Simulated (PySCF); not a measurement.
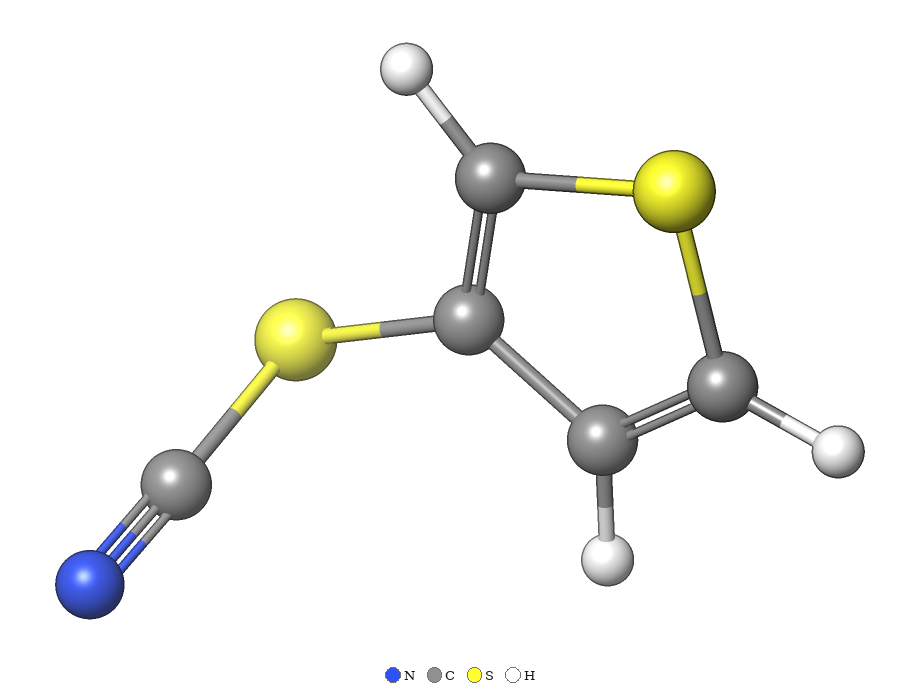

Rendered structure (ball-and-stick style).

The computed structure is the end point of a PBE0-D3(BJ)/def2-SVP optimisation. No frequency run is at hand to confirm it as a minimum.

Count the atoms of each element.

Answer. C₅H₃NS₂, 11 atoms: 5 carbon, 3 hydrogen, 1 nitrogen and 2 sulfur.

Give the symmetry (Schoenflies symbol).

Answer. C1.

Does it have rings?

Answer. Independent rings (smallest set): 1 of 5 members, 1 of them aromatic.

More results for the same structure follow; atom numbers are the same in all pictures, views and colours differ.

## Geometry

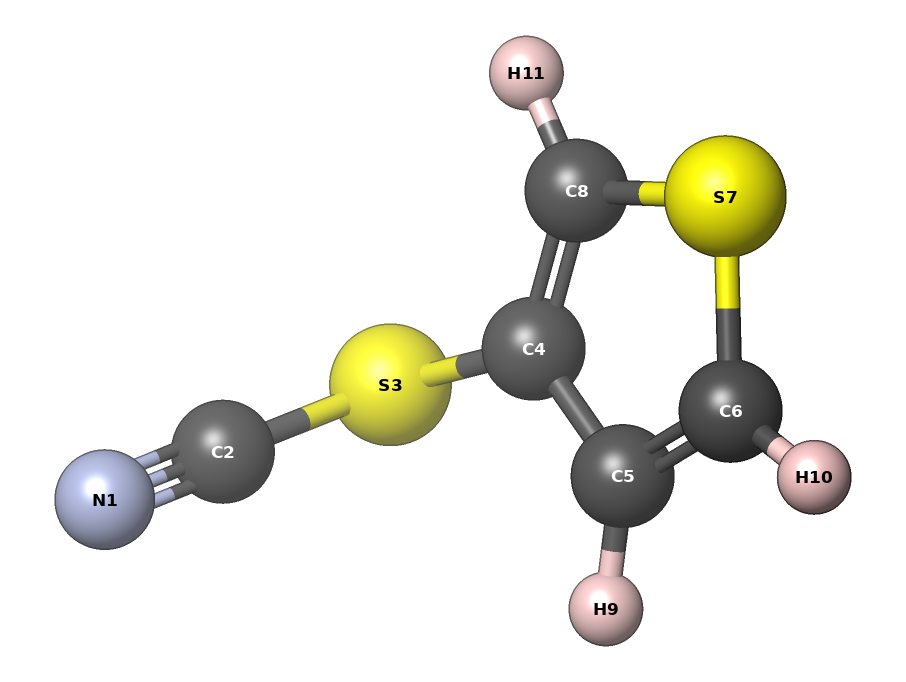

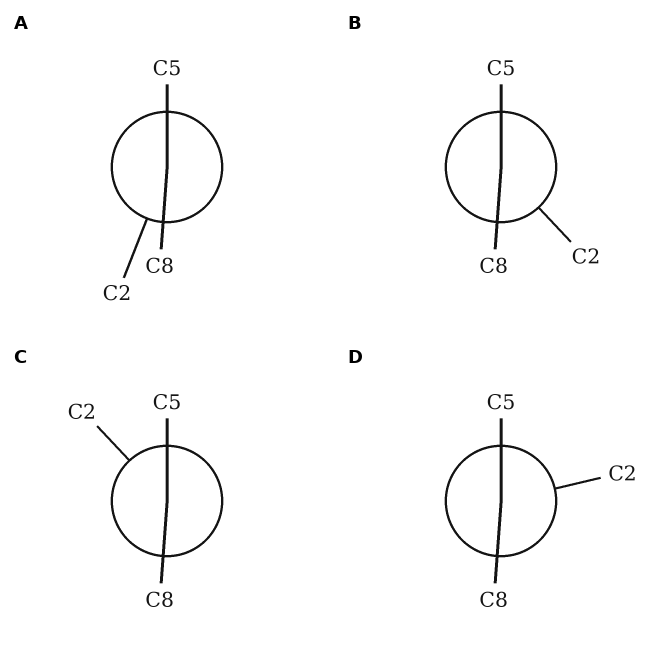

Depth is shown by fading: the farther an atom, the more it takes the colour of the background. Bonds that would overlap in a projection are set slightly apart. No frequency run is at hand to confirm it as a minimum.

Which Newman projection shows the view along C4–S3, with C4 in front?

Answer. D. The torsion angle C5–C4–S3–C2 is 77°, synclinal (gauche).

## Dipole moment

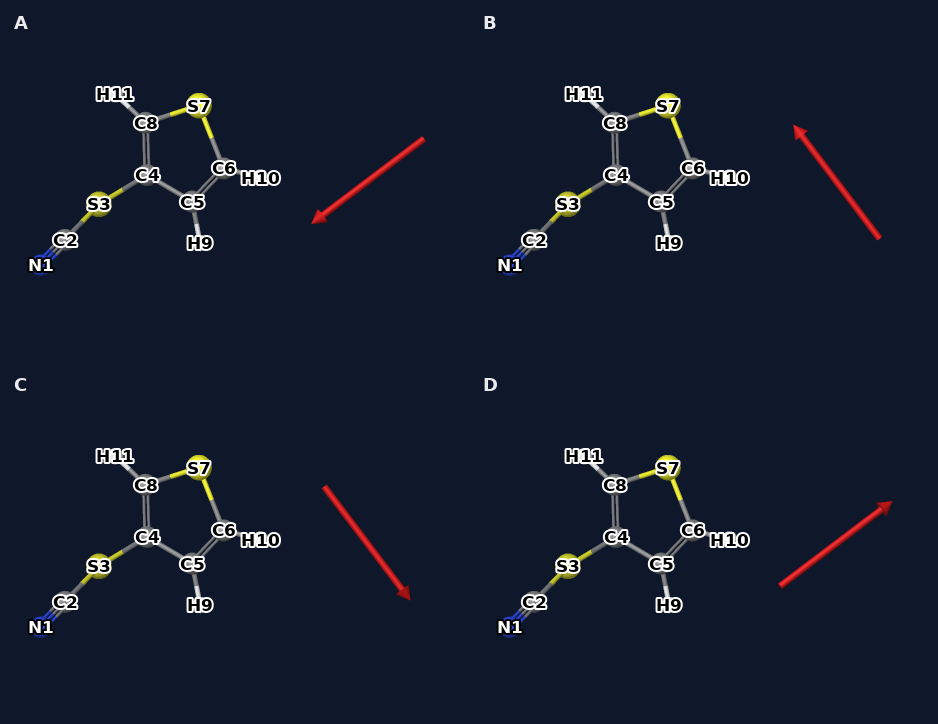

The same molecule four times, each with an arrow. No frequency run is at hand to confirm it as a minimum. Level of theory: PBE0/cc-pVDZ, gas phase (PySCF 2.14.0).

Which arrow points along the dipole moment, from the negative to the positive end?

Answer. D. The dipole moment is 4.12 D; it points from the side of N1 to the side of S7, H10 (the outermost atoms at the two ends).

## Charges

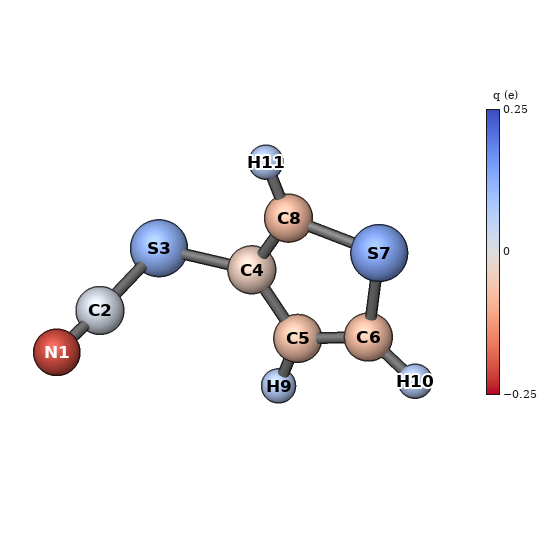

Atoms are coloured by their Hirshfeld charges. No frequency run is at hand to confirm it as a minimum. Properties computed with PBE0/cc-pVDZ, gas phase (PySCF 2.14.0).

Give the Hirshfeld charges atom by atom.

```csv
atom,value (e)
N1,−0.20
C2,0.02
S3,0.11
C4,−0.04
C5,−0.07
C6,−0.07
S7,0.13
C8,−0.07
H9,0.06
H10,0.07
H11,0.07
```

## Bond orders

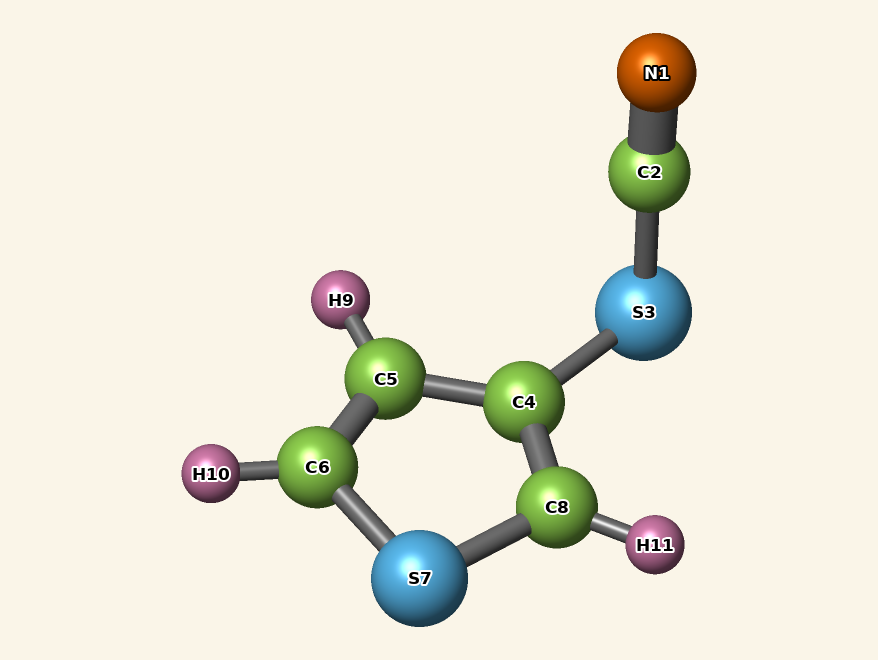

The thickness of each stick grows with its Mayer bond order. No frequency run is at hand to confirm it as a minimum. Computed with PBE0/def2-TZVP (PySCF 2.14.0).

List the Mayer bond orders of N1–C2, C2–S3, S3–C4, C4–C5, C4–C8, C5–C6, C5–H9, C6–S7, C6–H10, S7–C8, C8–H11.

| bond | Mayer order | length (Å) |
| --- | --- | --- |
| N1–C2 | 2.93 | 1.162 |
| C2–S3 | 1.24 | 1.696 |
| S3–C4 | 0.98 | 1.774 |
| C4–C5 | 1.24 | 1.426 |
| C4–C8 | 1.58 | 1.373 |
| C5–C6 | 1.66 | 1.367 |
| C5–H9 | 0.94 | 1.090 |
| C6–S7 | 1.25 | 1.719 |
| C6–H10 | 0.93 | 1.089 |
| S7–C8 | 1.28 | 1.710 |
| C8–H11 | 0.92 | 1.089 |

Wall time of the runs with 11 atoms in the input: PBE0/cc-pVDZ NMR shielding, 20 s; PBE0/def2-TZVP NMR shielding, 79 s; PBE0-D3(BJ)/def2-SVP geometry optimisation, 1.9 min. They ran on one thread (processor not recorded). This isn't a like-for-like benchmark.
